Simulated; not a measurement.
# Sr3EuAl8Si8 (Eu on 25 % of the Sr sites, one arrangement): unfolded bands

Wanted: the spectral function A(k,E) of Sr3EuAl8Si8 (Eu on 25 % of the Sr sites, one arrangement) along the parent's path. Spin–orbit coupling is left out of the bands unless a step names it.

Main program and level: unnamed code; DFT, PBE+U, plane-wave PAW, default files, scalar-relativistic.

The structure was built from a prototype and need not be the compound's stable phase.

### 1. Starting point

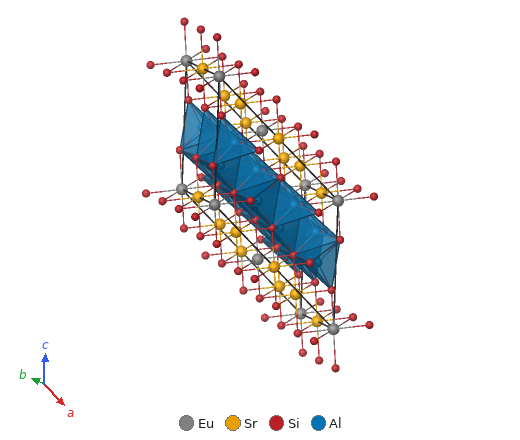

Start, viewed slightly off an axis; europium grey, strontium orange, silicon red, aluminium blue. This picture shows the conventional cell, with its axes. Some periodic images of atoms are drawn too.

### 2. Relaxation

Atoms near a foreign or missing neighbour move off the ideal sites, so they are relaxed first.

input.yaml reads:

```yaml
crystal:
  lattice:
    - [4.1880388328, -7.2538960424, 0.0]
    - [-4.1880388328, -7.2538960424, 0.0]
    - [-2.0940194164, 3.6269480212, -7.3941617075]
  atoms:
    - { symbol: Eu, position: [0.5, 0.5, 0.0], spin: 7.0 }
    - { symbol: Sr, position: [0.0, 0.5, 0.0] }
    - { symbol: Sr, position: [0.5, 0.0, 0.0] }
    - { symbol: Sr, position: [0.0, 0.0, 0.0] }
    - { symbol: Si, position: [0.1943020083, 0.3333333334, 0.72193735] }
    - { symbol: Si, position: [0.6943020083, 0.3333333334, 0.72193735] }
    - { symbol: Si, position: [0.1943020083, 0.8333333334, 0.72193735] }
    - { symbol: Si, position: [0.6943020083, 0.8333333334, 0.72193735] }
    - { symbol: Si, position: [0.3056979917, 0.1666666667, 0.27806265] }
    - { symbol: Si, position: [0.8056979917, 0.1666666667, 0.27806265] }
    - { symbol: Si, position: [0.3056979917, 0.6666666666, 0.27806265] }
    - { symbol: Si, position: [0.8056979917, 0.6666666666, 0.27806265] }
    - { symbol: Al, position: [0.0212855483, 0.3333333334, 0.37590443] }
    - { symbol: Al, position: [0.5212855483, 0.3333333334, 0.37590443] }
    - { symbol: Al, position: [0.0212855483, 0.8333333334, 0.37590443] }
    - { symbol: Al, position: [0.5212855483, 0.8333333334, 0.37590443] }
    - { symbol: Al, position: [0.4787144517, 0.1666666667, 0.62409557] }
    - { symbol: Al, position: [0.9787144517, 0.1666666667, 0.62409557] }
    - { symbol: Al, position: [0.4787144517, 0.6666666666, 0.62409557] }
    - { symbol: Al, position: [0.9787144517, 0.6666666666, 0.62409557] }
magnetization:
  spin_polarized: true
kpoints:
  mp_grid: { grid: [6, 6, 6] }
scf:
  occupations: { method: fermi_dirac, width: 0.05 }
  n_extra_bands: 22
hamiltonian:
  xc: pbe
  pseudopotentials: { kind: paw }
  hubbard: [{ species: Eu, l: f, u_eff: 6 }]
output:
  forces: true
relax:
  f_tol: 0.04
  max_steps: 40
```

Launch:

```
$ dft run input.yaml --threads 8 --pin off --max-ram 12288MiB --backend cpu --events-out ev --progress --plain --runs-dir out
```

Numbers of over 12 decimals in the logs are rounded to 6 here.

What it wrote:

```text
Warning: the band count 74 (scf.n_extra_bands) hosts the net moment |M| = 7.0000 μB (N_el = 103) but caps the reachable moment at 2·n_bands − N_el = 45.0000 μB, below the 75 bands that the automatic rule leaves for it — a moment growing past the seed, or the majority channel's smearing tail, pins there with fewer empty majority states than that count leaves; raise or omit scf.n_extra_bands unless the cap is intended
Eu: projections on atomic orbitals take those of the free atom [Kr 4d10] 4f7 5s2 5p6 5d0 6s2, of charge +0.00 (hamiltonian.pseudopotentials.projection_atoms); the dataset's partial waves leave at most 1.0e-3 of an orbital's norm unspanned inside its sphere
Sr: projections on atomic orbitals take those of the free atom [Ar 3d10] 4s2 4p6 5s2, of charge +0.00 (hamiltonian.pseudopotentials.projection_atoms); the dataset's partial waves leave at most 2.8e-6 of an orbital's norm unspanned inside its sphere
Si: projections on atomic orbitals take those of the free atom [Ne] 3s2 3p2, of charge +0.00 (hamiltonian.pseudopotentials.projection_atoms); the dataset's partial waves leave at most 6.1e-8 of an orbital's norm unspanned inside its sphere
Al: projections on atomic orbitals take those of the free atom [Ne] 3s2 3p1, of charge +0.00 (hamiltonian.pseudopotentials.projection_atoms); the dataset's partial waves leave at most 3.3e-8 of an orbital's norm unspanned inside its sphere
scf.n_extra_bands = 22 over 52 filled bands (N_el = 103.0): the run solves 74 bands
Engine: dft, x86_64-unknown-linux-gnu
Pseudopotentials: kind: paw
Pseudopotential: Eu, paw, valence charge 17, recommended cutoff 420 eV (normal), Eu.paw
Pseudopotential: Sr, paw, valence charge 10, recommended cutoff 420 eV (normal), Sr.paw
Pseudopotential: Si, paw, valence charge 4, recommended cutoff 420 eV (normal), Si.paw
Pseudopotential: Al, paw, valence charge 3, recommended cutoff 420 eV (normal), Al.paw
Functional definition: PBE
  parameter kappa = 0.804
  parameter beta = 0.066725
  exchange = pbe_x(kappa = kappa, mu = beta*pi^2/3)
  correlation = pbe_c(beta = beta)
Crystal: 20 atoms, lattice volume = 449.263 Å³
Basis set: ecut = 420 eV, 8745 PW (Γ), exchange–correlation on 120×120×120 points (8 copies of the dense FFT grid, shifted against one another)
Bands: 74, of which v1, the nominal top of the filled ones, is band 52 counted from 1 (51 counted from 0)
Symmetry: 4 space group operations
Space group: C2/m (ITA 12), of the structure as read, at distance tolerance 7.7e-5 Å
Magnetic group: BNS 12.58 (UNI 65), of the structure as read, at distance tolerance 7.7e-5 Å
k-points: 68 of 216
Non-local potential: Eu, projectors of the file, l = 0: 3, l = 1: 2, l = 2: 2, l = 3: 3
Non-local potential: Sr, projectors of the file, l = 0: 3, l = 1: 2, l = 2: 2
Non-local potential: Si, projectors of the file, l = 0: 2, l = 1: 2, l = 2: 2
Non-local potential: Al, projectors of the file, l = 0: 2, l = 1: 2, l = 2: 1
PAW form: soft (Blöchl's): semilocal exchange-correlation on the pseudo side does not see the compensation charge
PAW one-centre angular grid: Eu, 590 points (default); XC on 64 Gauss nodes
PAW one-centre angular grid: Sr, 110 points (default); XC on 64 Gauss nodes
PAW one-centre angular grid: Si, 110 points (default); XC on 64 Gauss nodes
PAW one-centre angular grid: Al, 110 points (default); XC on 64 Gauss nodes
Initial density: superposition of atomic densities (chi_scale 0.1, normalization cell, long waves kept (reshape's long-wave potential 0.07 eV rms))
Starting moments: Σ|m| = 7 μB on 1 of 20 sites
Initial wavefunctions: pseudopotential atomic-orbital guess
Functional: x = pbe(κ = 0.804, μ = 0.219515), c = pbe(β = 0.066725)
SCF iter   1: F=—  HF=-28791.545919 eV  |F-HF|=—  |Δ(HF+E_count)|=         —  Δρ=9.02e-2 (↑9.02e-2 ↓7.68e-2)  dr2=1.09e1  dr2_m=2.76e1  M=7.042 μB ∫|m|=7.497 μB  β_m=1.00  ethr=3.10e-3  ⟨swp⟩=12.6  Hψ=66617  notcnv=0  defer=102
preconditioner: auto → Kerker (q_TF=auto, 2.134 Å⁻¹)  [metal: Δε(μ)=0.009 eV  Ē_g=6.475 eV  σ=0.050 eV  W_gap=0.04  n_scr=70 (ndim 8)  ℏωp=14.8 eV  f_vac=0.000  D(μ)=1.48/eV (n_scr^D=0)]
spin=Collinear: Kerker preconditioning applied to the charge; magnetization (m = ρ↑ − ρ↓) channel mixes plain (no charge-response kernel on spin).
SCF iter   2: F=—  HF=-28784.107686 eV  |F-HF|=—  |Δ(HF+E_count)|=    7.44e0  Δρ=1.68e-2 (↑1.68e-2 ↓1.43e-2)  dr2=6.54e0  dr2_m=3.19e-1  M=7.003 μB ∫|m|=7.351 μB  β_m=1.00  ethr=3.10e-3  ⟨swp⟩=3.4  Hψ=24019  notcnv=0  defer=1720
SCF iter   3: F=—  HF=-28785.045790 eV  |F-HF|=—  |Δ(HF+E_count)|=   9.38e-1  Δρ=3.98e-3 (↑3.98e-3 ↓3.39e-3)  dr2=5.15e-1  dr2_m=7.01e-3  M=7.004 μB ∫|m|=7.328 μB  β_m=0.30  ethr=3.10e-3  ⟨swp⟩=3.5  Hψ=15946  notcnv=0  defer=1720
SCF iter   4: F=—  HF=-28788.096115 eV  |F-HF|=—  |Δ(HF+E_count)|=    3.05e0  Δρ=3.08e-3 (↑2.13e-3 ↓3.08e-3)  dr2=1.68e-1  dr2_m=4.27e-3  M=7.013 μB ∫|m|=7.334 μB  β_m=1.00  ethr=5.00e-4  ⟨swp⟩=3.8  Hψ=21403  notcnv=0  defer=1693
SCF iter   5: F=—  HF=-28790.063785 eV  |F-HF|=—  |Δ(HF+E_count)|=    1.97e0  Δρ=1.80e-3 (↑1.80e-3 ↓1.66e-3)  dr2=3.50e-2  dr2_m=8.20e-3  M=7.008 μB ∫|m|=7.311 μB  β_m=0.30  ethr=1.63e-4  ⟨swp⟩=2.8  Hψ=17191  notcnv=0  defer=1693
SCF iter   6: F=—  HF=-28790.763820 eV  |F-HF|=—  |Δ(HF+E_count)|=   7.00e-1  Δρ=1.68e-3 (↑1.68e-3 ↓1.28e-3)  dr2=8.18e-3  dr2_m=7.62e-3  M=7.008 μB ∫|m|=7.305 μB  β_m=0.30  ethr=3.40e-5  ⟨swp⟩=2.3  Hψ=19281  notcnv=0  defer=1693
SCF iter   7: F=—  HF=-28791.169441 eV  |F-HF|=—  |Δ(HF+E_count)|=   4.06e-1  Δρ=1.28e-3 (↑7.27e-4 ↓1.28e-3)  dr2=4.55e-3  dr2_m=3.20e-3  M=7.011 μB ∫|m|=7.308 μB  β_m=1.00  ethr=7.94e-6  ⟨swp⟩=2.4  Hψ=16923  notcnv=0  defer=1693
SCF iter   8: F=—  HF=-28791.355486 eV  |F-HF|=—  |Δ(HF+E_count)|=   1.86e-1  Δρ=3.73e-4 (↑2.81e-4 ↓3.73e-4)  dr2=4.18e-4  dr2_m=3.28e-4  M=7.011 μB ∫|m|=7.303 μB  β_m=1.00  ethr=4.42e-6  ⟨swp⟩=2.0  Hψ=17052  notcnv=0  defer=1696
SCF iter   9: F=—  HF=-28791.428804 eV  |F-HF|=—  |Δ(HF+E_count)|=   7.33e-2  Δρ=5.93e-4 (↑5.93e-4 ↓1.34e-4)  dr2=9.15e-4  dr2_m=5.26e-4  M=7.010 μB ∫|m|=7.301 μB  β_m=0.30  ethr=4.06e-7  ⟨swp⟩=3.2  Hψ=20231  notcnv=0  defer=1698
Mixer restart at iter 9: flushing history
spin-set hold released at iteration 9 (site moments contracting): the magnetisation degrees of freedom join the quasi-Newton model from the next iteration; the mixer history was flushed
SCF iter  10: F=—  HF=-28791.461998 eV  |F-HF|=—  |Δ(HF+E_count)|=   3.32e-2  Δρ=2.04e-4 (↑1.74e-4 ↓2.04e-4)  dr2=4.43e-5  dr2_m=1.44e-4  M=7.011 μB ∫|m|=7.303 μB  β_m=0.65  ethr=4.06e-7  ⟨swp⟩=2.5  Hψ=16115  notcnv=0  defer=1698
[...]
SCF iter   4: F=—  HF=-28788.168875 eV  |F-HF|=—  |Δ(HF+E_count)|=    3.09e0  Δρ=3.11e-3 (↑2.16e-3 ↓3.11e-3)  dr2=1.69e-1  dr2_m=4.19e-3  M=7.011 μB ∫|m|=7.338 μB  β_m=1.00  ethr=4.88e-4  ⟨swp⟩=3.8  Hψ=21353  notcnv=0  defer=1702
SCF iter   5: F=—  HF=-28790.101213 eV  |F-HF|=—  |Δ(HF+E_count)|=    1.93e0  Δρ=1.92e-3 (↑1.92e-3 ↓1.64e-3)  dr2=3.55e-2  dr2_m=8.76e-3  M=7.006 μB ∫|m|=7.312 μB  β_m=0.30  ethr=1.64e-4  ⟨swp⟩=2.8  Hψ=17209  notcnv=0  defer=1702
SCF iter   6: F=—  HF=-28790.799017 eV  |F-HF|=—  |Δ(HF+E_count)|=   6.98e-1  Δρ=1.71e-3 (↑1.71e-3 ↓1.26e-3)  dr2=8.61e-3  dr2_m=7.63e-3  M=7.006 μB ∫|m|=7.307 μB  β_m=0.30  ethr=3.45e-5  ⟨swp⟩=2.3  Hψ=18122  notcnv=0  defer=1704
SCF iter   7: F=—  HF=-28791.205197 eV  |F-HF|=—  |Δ(HF+E_count)|=   4.06e-1  Δρ=1.28e-3 (↑7.16e-4 ↓1.28e-3)  dr2=5.28e-3  dr2_m=2.96e-3  M=7.009 μB ∫|m|=7.310 μB  β_m=1.00  ethr=8.36e-6  ⟨swp⟩=2.4  Hψ=16919  notcnv=0  defer=1704
SCF iter   8: F=—  HF=-28791.390289 eV  |F-HF|=—  |Δ(HF+E_count)|=   1.85e-1  Δρ=3.75e-4 (↑2.79e-4 ↓3.75e-4)  dr2=4.50e-4  dr2_m=3.22e-4  M=7.009 μB ∫|m|=7.304 μB  β_m=1.00  ethr=5.12e-6  ⟨swp⟩=2.0  Hψ=17105  notcnv=0  defer=1707
SCF iter   9: F=—  HF=-28791.463351 eV  |F-HF|=—  |Δ(HF+E_count)|=   7.31e-2  Δρ=6.06e-4 (↑6.06e-4 ↓1.33e-4)  dr2=9.76e-4  dr2_m=5.45e-4  M=7.008 μB ∫|m|=7.302 μB  β_m=0.30  ethr=4.37e-7  ⟨swp⟩=2.8  Hψ=18435  notcnv=0  defer=1707
Mixer restart at iter 9: flushing history
spin-set hold released at iteration 9 (site moments contracting): the magnetisation degrees of freedom join the quasi-Newton model from the next iteration; the mixer history was flushed
SCF iter  10: F=—  HF=-28791.496436 eV  |F-HF|=—  |Δ(HF+E_count)|=   3.31e-2  Δρ=2.04e-4 (↑1.72e-4 ↓2.04e-4)  dr2=4.67e-5  dr2_m=1.41e-4  M=7.009 μB ∫|m|=7.303 μB  β_m=0.65  ethr=4.37e-7  ⟨swp⟩=2.0  Hψ=15858  notcnv=0  defer=1707
SCF iter  11: F=—  HF=-28791.532368 eV  |F-HF|=—  |Δ(HF+E_count)|=   3.59e-2  Δρ=1.11e-3 (↑1.11e-3 ↓9.25e-5)  dr2=4.00e-3  dr2_m=1.45e-3  M=7.007 μB ∫|m|=7.296 μB  β_m=0.50  ethr=4.53e-8  ⟨swp⟩=3.6  Hψ=24328  notcnv=0  defer=1707
SCF iter  12: F=—  HF=-28791.530272 eV  |F-HF|=—  |Δ(HF+E_count)|=   2.10e-3  Δρ=1.26e-4 (↑1.26e-4 ↓1.10e-4)  dr2=5.96e-6  dr2_m=5.71e-5  M=7.009 μB ∫|m|=7.301 μB  β_m=0.75  ethr=4.53e-8  ⟨swp⟩=3.5  Hψ=27501  notcnv=0  defer=1709
SCF iter  13: F=—  HF=-28791.530315 eV  |F-HF|=—  |Δ(HF+E_count)|=   4.25e-5  Δρ=4.38e-5 (↑4.38e-5 ↓2.50e-5)  dr2=2.83e-6  dr2_m=4.76e-6  M=7.009 μB ∫|m|=7.301 μB  β_m=0.88  ethr=5.79e-9  ⟨swp⟩=2.0  Hψ=15626  notcnv=0  defer=1709
SCF iter  14: F=—  HF=-28791.530316 eV  |F-HF|=—  |Δ(HF+E_count)|=   1.79e-6  Δρ=2.53e-6 (↑2.53e-6 ↓2.43e-6)  dr2=3.90e-7  dr2_m=5.30e-9  M=7.009 μB ∫|m|=7.301 μB  β_m=0.94  ethr=2.75e-9  ⟨swp⟩=2.1  Hψ=14678  notcnv=0  defer=1709
SCF iter  15: F=-28791.530317 eV  HF=-28791.530317 eV  |F-HF|=1.18e-8  |Δ(HF+E_count)|=   8.05e-8  Δρ=8.75e-7 (↑8.75e-7 ↓8.66e-7)  dr2=4.81e-8  dr2_m=1.16e-10  M=7.009 μB ∫|m|=7.301 μB  ethr=9.71e-11  ⟨swp⟩=1.6  Hψ=22989  notcnv=0
SCF 1 converged in 15 iterations: F = -28791.530317 eV  dr2 = 4.81e-8
WARN: a single-point calculation of the run's input, under the relaxation's own `scf.mixing.negative_modes` where the relaxation goes by `scf.lower_state_search: light` itself or types `scf.max_iter`, was made at the relaxed geometry, from the atoms, in 15 SCF iterations in all. It converged -0.0 meV from the relaxation's final energy, with moments (6.89, 0.00, 0.00, 0.00, -0.01, -0.01, -0.01, 0.00, 0.00, -0.01, -0.0 [...]
SCF converged after 4 iterations
Magnetization: 7.0091 μB (55.0046 up, 47.9954 down)
Absolute magnetization: 7.3022 μB (∫|ρ↑−ρ↓|, with the PAW one-centre terms)
Spin contamination: 0.0747 ħ² per cell (⟨S²⟩ above its minimum at these occupations)
Per-site moments (μB) at R_I (Å): [(6.893745, 1.297509), (0.00168979, 1.301099), (-0.000320358, 1.301779), (-0.000320358, 1.301779), (-0.00765235, 1.042128), (-0.00765235, 1.042128), (-0.011349, 1.042341), (-0.000942497, 1.042727), (-0.000942497, 1.042727), (-0.011349, 1.042341), (-0.00765235, 1.042128), (-0.00765235, 1.042128), (-0.0019263, 1.042188), (-0.0019263, 1.042188), (-0.00351021, 1.046325), (-0.00092187, 1.042128), (-0.00092187, 1.042128), (-0.00351021, 1.046325), (-0.0019263, 1.042188), (-0.0019263, 1.042188)]
Free energy (F): -28791.530316 eV
Harris-Foulkes:  -28791.530317 eV  (|F-HF|=4.37e-8)
Internal energy: -28791.509873 eV  (E = F + TS)
E sigma→0 (E₀):  -28791.520095 eV
Entropy (-TS):   -0.020444 eV (-1.022 meV/atom)
Fermi energy:    7.131299 eV
--- Per-component energies (eV) ---
  E_band       = -250.440974
  E_kinetic    = 1586.907049
  E_local      = -5118.121040  (includes V_loc(G=0)·N_el)
  E_nonlocal   = 1375.217251
  E_hartree    = 1807.319743
  E_xc         = -1454.319722
  E_vxc        = -1291.864813  (∫ρ·V_xc dr)
  E_hubbard    = 0.139050  (on-site DFT+U / exact-exchange correction)
  E_vhub       = -20.643700  (the Hubbard potential's part of the band-sum identity)
  E_paw        = -22315.472787  (= ΣΔE_a)
  E_vpaw       = -396.562419  (= ΣTr[D̂ρ^β])
  E_aug_tail   = 0.000036  (compensation charges beyond the density's cutoff)
  E_ewald      = -4673.179453
  E_smearing   = -0.020444  (= −TS)
  E_closure    = -0.000000  (closes the sum)
  Σ components = -28791.530316   (vs F -28791.530316, Δ=0.00e0)
--- Forces (eV/Å), atoms counted from 1 ---
  atom   1  Eu    -0.00000000    -0.00000000     0.00000000
  atom   2  Sr     0.00000000    -0.00000000     0.00000000
  atom   3  Sr     0.00000000     0.00000000     0.00000000
  atom   4  Sr     0.00000000     0.00000000     0.00000000
  atom   5  Si    -0.00147742    -0.00524475     0.01514615
  atom   6  Si    -0.00528080     0.00134289     0.01514615
  atom   7  Si     0.00457584     0.00264186     0.01798333
  atom   8  Si     0.00130842     0.00075542     0.02167637
  atom   9  Si    -0.00130842    -0.00075542    -0.02167637
  atom  10  Si    -0.00457584    -0.00264186    -0.01798333
  atom  11  Si     0.00528080    -0.00134289    -0.01514615
  atom  12  Si     0.00147742     0.00524475    -0.01514615
  atom  13  Al     0.00258009     0.00662353     0.02783619
  atom  14  Al     0.00702619    -0.00107734     0.02783619
  atom  15  Al    -0.00654999    -0.00378164     0.01732870
  atom  16  Al    -0.00196659    -0.00113541     0.01539865
  atom  17  Al     0.00196659     0.00113541    -0.01539865
  atom  18  Al     0.00654999     0.00378164    -0.01732870
  atom  19  Al    -0.00702619     0.00107734    -0.02783619
  atom  20  Al    -0.00258009    -0.00662353    -0.02783619
  max |Σ_I F_I| component: 8.67e-19 eV/Å
--- Relaxed structure (3 steps of the walk, 3 accepted, 0 SCFs on fresh bases) ---
  F+E_penalty+E_count = -28791.53031650 eV   max|allowed force component| = 2.784e-2 eV/Å
  atoms:
    - { symbol: Eu, position: [0.500000, 0.5, 0] }
    - { symbol: Sr, position: [-5.552874677025805e-17, 0.5, 0] }
    - { symbol: Sr, position: [0.5, 0.0, 0] }
    - { symbol: Sr, position: [0, -1.3874505332832916e-17, 0] }
    - { symbol: Si, position: [0.197044, 0.334052, 0.726577] }
    - { symbol: Si, position: [0.695481, 0.334052, 0.726577] }
    - { symbol: Si, position: [0.196601, 0.832115, 0.725317] }
    - { symbol: Si, position: [0.695662, 0.833150, 0.724474] }
    - { symbol: Si, position: [0.304338, 0.166850, 0.275526] }
    - { symbol: Si, position: [0.803399, 0.167885, 0.274683] }
    - { symbol: Si, position: [0.304519, 0.665948, 0.273423] }
    - { symbol: Si, position: [0.802956, 0.665948, 0.273423] }
    - { symbol: Al, position: [0.020994, 0.333523, 0.375393] }
    - { symbol: Al, position: [0.520877, 0.333523, 0.375393] }
    - { symbol: Al, position: [0.020428, 0.833063, 0.373920] }
    - { symbol: Al, position: [0.520469, 0.833148, 0.374086] }
    - { symbol: Al, position: [0.479531, 0.166852, 0.625914] }
    - { symbol: Al, position: [0.979572, 0.166937, 0.626080] }
    - { symbol: Al, position: [0.479123, 0.666477, 0.624607] }
    - { symbol: Al, position: [0.979006, 0.666477, 0.624607] }
```

Run time: 2.9 min. Hardware: 8 threads of Intel Xeon at 2.60GHz (Ice Lake), shared host; peak memory 5 GiB; 21 min of CPU time.

The steps of the relaxation:

```csv
step,energy less that of the first step (eV),largest force component (eV/Å)
1,0.0000,0.2772
2,-0.0341,0.0278
3,-0.0341,0.0278
3,-0.0341,0.0278
```

Forces are held to the 4 operations that the run works with; a distortion that breaks them can't arise in this run.

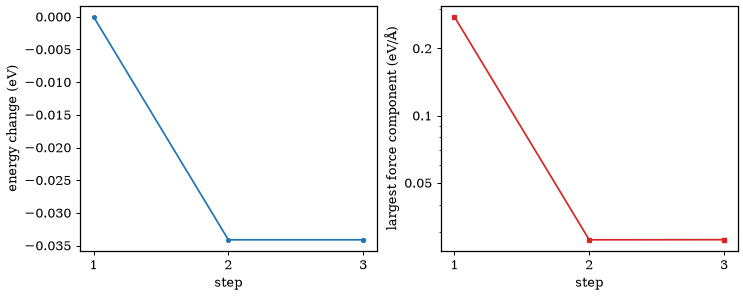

Energy and largest force along the relaxation.

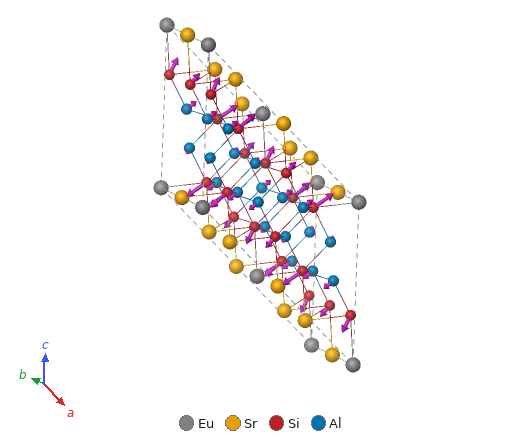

Displacements in the relaxation, exaggerated; the longest in the cell stands for 0.04 Å. Some periodic images of atoms are drawn too.

The atoms that moved most (Å):

```csv
atom,dx,dy,dz,length
Si11,0.008,-0.003,0.034,0.035
Si12,0.001,0.008,0.034,0.035
Si5,-0.001,-0.008,-0.034,0.035
Si6,-0.008,0.003,-0.034,0.035
Si7,0.008,0.004,-0.025,0.027
Si10,-0.008,-0.004,0.025,0.027
Si8,0.001,0.001,-0.019,0.019
Si9,-0.001,-0.001,0.019,0.019
```

Numbers from this step:

- free energy: -28791.5303 eV
- energy at zero smearing: -28791.5201 eV
- smearing term TS: 0.02044 eV
- Fermi energy: 7.131 eV
- magnetization: 7.009 μB
- absolute magnetization: 7.302 μB
- symmetry operations: 4

The relaxation ends 1.7 meV an atom lower, with a largest force component of 0.028 eV/Å.

(Part 1 of 3 ends here.)

[Logs are printed without paths, hosts, clocks, repeated set-up lines and the standing remarks that a program may print on its own settings, such as how far it seeks lower states.]

[Hosts, paths, dates, database ids (printed as entryN), source tags and the programs' standing remarks are cut or masked in the printed files.]

[Maps of the electrostatic potential energy from the program leave out the sawtooth potential of an applied field or a dipole correction, so their vacuum need not be flat; work functions include it.]
